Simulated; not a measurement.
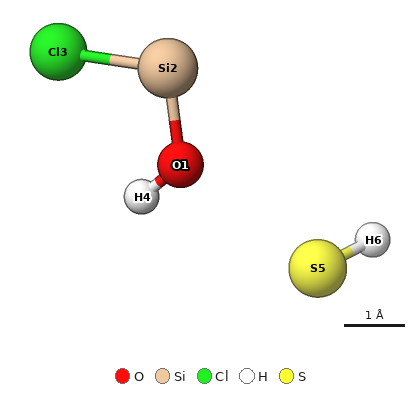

**Figure 1.** The structure as given in the input (ball-and-stick view, seen at a tilt; atoms are numbered from 1 in the order of the input). Bond lengths as drawn: Cl–Si 2.11 Å, H–O 0.96 Å, H–S 1.35 Å and O–Si 1.64 Å.

## Run report: SiH2SClO (charge −1), single-point calculation

- system: SiH2SClO, charge −1, SMILES O[Si]Cl.[SH-]
- method: B3LYP/6-31G*, RKS, dispersion D3(BJ)-ATM

## Input
```yaml
crystal:
  periodic: [false, false, false]
  atoms:
    - symbol: O
      position_ang: [-0.925680, 0.465220, -0.303620]
    - symbol: Si
      position_ang: [-0.448080, -0.774680, 0.652070]
    - symbol: Cl
      position_ang: [1.648420, -0.685980, 0.426480]
    - symbol: H
      position_ang: [-0.274680, 0.995420, -0.774930]
    - symbol: S
      position_ang: [-2.235260, 0.088100, -4.009950]
    - symbol: H
      position_ang: [-2.594390, -0.979430, -4.746860]
basis:
  gaussian: {orbitals: "6-31G*"}
total_charge: -1
hamiltonian: {xc: {name: B3LYP}, dispersion: d3bjatm}
```

Run as:
```bash
dft run molecule.yaml --threads 1 --pin off --max-ram 2610MiB --events-out events.jsonl --progress --plain --runs-dir runs
```

## The program's output
```
Functional definition: B3LYP
  name "B3LYP"
  parameter a0 = 0.2
  parameter ax = 0.72
  parameter ac = 0.81
  exchange = (1 - a0 - ax)*slater_x + ax*b88_x + a0*exact_x
  correlation = (1 - ac)*vwn_rpa_c + ac*lyp_c
688 factors; integrals over basis functions are off by at most 9.1e-4 eV
mean field evaluation 1: about -33314.9572 eV, gradient 3.0e1 eV
mean field evaluation 2: about -33214.1939 eV, gradient 9.5e1 eV
mean field evaluation 4: about -33316.9357 eV, gradient 6.9e0 eV
mean field evaluation 8: about -33297.5675 eV, gradient 4.4e1 eV
mean field evaluation 16: about -33317.3011 eV, gradient 5.0e-3 eV
mean field evaluation 32: about -33311.6443 eV, gradient 3.1e1 eV
mean field -33317.30112835 eV, -1224.3882331891 hartree, gradient 9.2e-6 eV, S^2 0.000000; 2 other end points of the search recorded, 0 dependent functions left out
reference -33317.30139236 eV, -1224.3882428913 hartree; 29, 29 occupied and 47, 47 virtual orbitals, 688 factors
Total energy: -33317.50166894 eV, -1224.3956029197 hartree
```

## Results in brief

- outcome: converged
- total energy: −1224.395603 hartree
- SCF energy: −1224.388243 hartree
- dispersion energy: −0.007360 hartree
- basis functions: 76
- SCF solution under orbital rotations: stable
- hardware: 1 thread of Intel Xeon @ 2.70GHz, 189 GiB of memory available, shared host
- wall time: 4.2 s
- peak memory: 0.15 GiB
